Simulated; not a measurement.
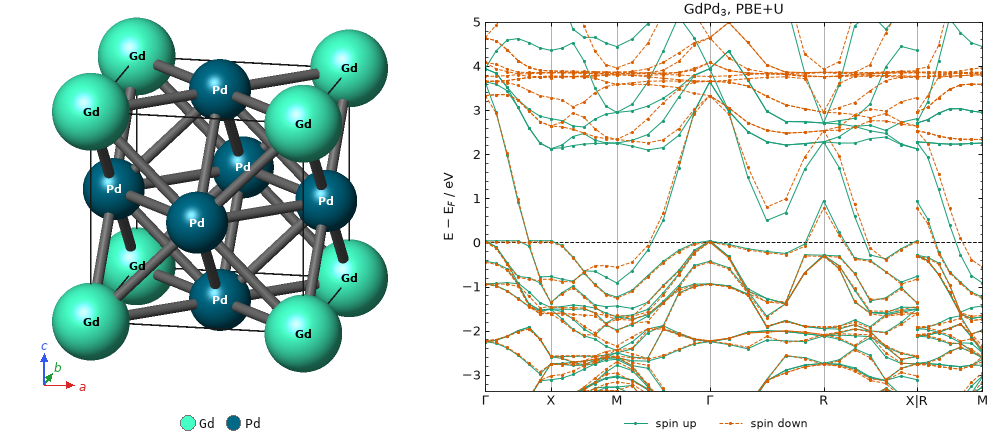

Band structure, beside the structure. Energies are counted from the Fermi level. The path has few k points, so lines between them are rough.

Input of the run:

```
crystal:
  lattice:
    - [4.0799977573, 0.0, 0.0]
    - [0.0, 4.0799977573, 0.0]
    - [0.0, 0.0, 4.0799977573]
  atoms:
    - { symbol: Gd, position: [0.0, 0.0, 0.0], spin: 7.7 }
    - { symbol: Pd, position: [0.0, 0.5, 0.5] }
    - { symbol: Pd, position: [0.5, 0.5, 0.0] }
    - { symbol: Pd, position: [0.5, 0.0, 0.5] }
basis:
  ecutwfc: 420
  ecutrho_ratio: 4
kpoints:
  mp_grid: { grid: [8, 8, 8] }
  band_path:
    path:
      - [[0.0, 0.0, 0.0], [0.0, 0.5, 0.0], [0.5, 0.5, 0.0], [0.0, 0.0, 0.0], [0.5, 0.5, 0.5], [0.0, 0.5, 0.0]]
      - [[0.5, 0.5, 0.5], [0.5, 0.5, 0.0]]
    npoints: 6
hamiltonian:
  xc: pbe
  hubbard: { sites: [{ species: Gd, l: f, u_eff: 5.0 }] }
scf:
  occupations: { method: gaussian, width: 0.05 }
  lower_state_search: "off"
output:
  forces: true
  stress: true
  eigenvalues: true
  populations: true
  hubbard: { sites: [{ species: Gd, l: f }] }
  eigenstates:
    nscf_kmesh: { grid: [8, 8, 8] }
    top_band: c76
    exchange_couplings: { magnetic: [{ site: 0 }] }
    magnetocrystalline_anisotropy: {}
magnetization:
  spin_polarized: true
checkpoint:
  read: start.run
  write: ck
  compress: false
  write_wavefunctions: false
  write_every: 100000
```

Launched with:
```bash
dft run input.yaml --threads 4 --pin off --max-ram 9216MiB --backend cpu --events-out ev --progress --plain --runs-dir out
```

Is there a gap at the Fermi level?

Answer. A metal: bands cross the Fermi level along this path.

The cell is at 7 GPa in this functional. Spin-orbit coupling is left out, which matters for Gd.

Cost: the run behind this (4 atoms in its input, 2 SCF iterations) needed 3.2 min of wall time on 4 threads of Intel Xeon Platinum 8259CL (Skylake/Cascade Lake), with a peak memory of 2 GiB. The host was shared, and the program was a development build.
